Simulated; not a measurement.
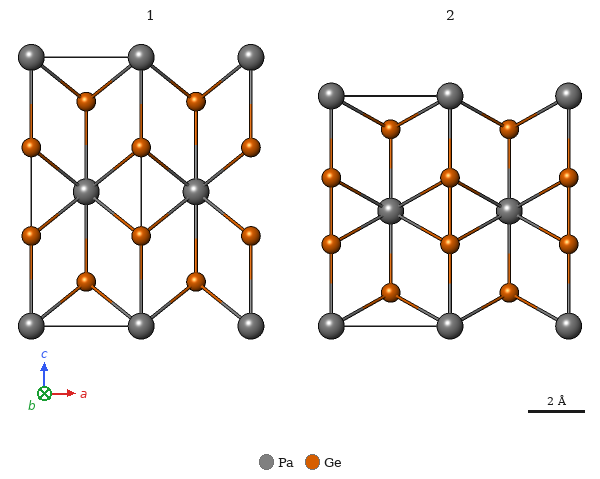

Two geometries of crystalline PaGe2 (built on the MoSi2 type) (coarse preliminary run), drawn at one scale. One is the start of a relaxation, the other its converged end. Style: ball-and-stick. Shown: the conventional cell (2 times the calculation's cell), repeated 2 × 1 × 1 with one cell outlined, along the b axis. Lengths and directions refer to the drawn axes.

Theory: DFT LDA, scalar-relativistic, plane waves, PAW. Set-up: plane-wave cutoff 420 eV; k-point mesh 6 × 6 × 6; occupations gaussian; smearing width 0.05 eV; collinear spin; cell relaxed at fixed volume; force threshold 0.04 eV/Å; at most 40 steps.

### Which of the two is the end point?

Structure 2 is the relaxed one. Over 7 accepted moves (9 points after the start) the energy falls by 223 meV per atom. Largest force component: 0.045 eV/Å at the start, 0.0054 eV/Å at the end. Pressure: −14.97 GPa at the start and −11.24 GPa at the end. The line search rejected the trial step at point 7 of the run. The SCF was repeated once at an unchanged geometry on a basis and grid sized afresh for the cell, which shifted the energy by 0.7 meV per atom at most. The largest moves relative to the cell, 0.17 Å, are those of Ge atoms. Pa stays in place. The drawn cell changes at constant volume: a = b 3.925 → 4.242 Å (+8.1 %), c 9.607 → 8.226 Å (−14.4 %). Near-neighbour distances that change, for instance: Ge–Ge 3.165 → 2.378 Å, Ge–Pa 3.221 → 2.924 Å, Ge–Pa 3.195 → 3.227 Å. New bonds form: Ge–Ge (3.16 → 2.38 Å). Among the angles between lasting bonds that change: Pa–Ge–Pa 120.6° → 136.8°, Pa–Ge–Pa 119.7° → 111.6°, Pa–Ge–Pa 75.8° → 82.2°. The space group stays I4/mmm (No. 139). The program noted that the starting moments weren't kept. The run took about 3 core-minutes on a shared host.
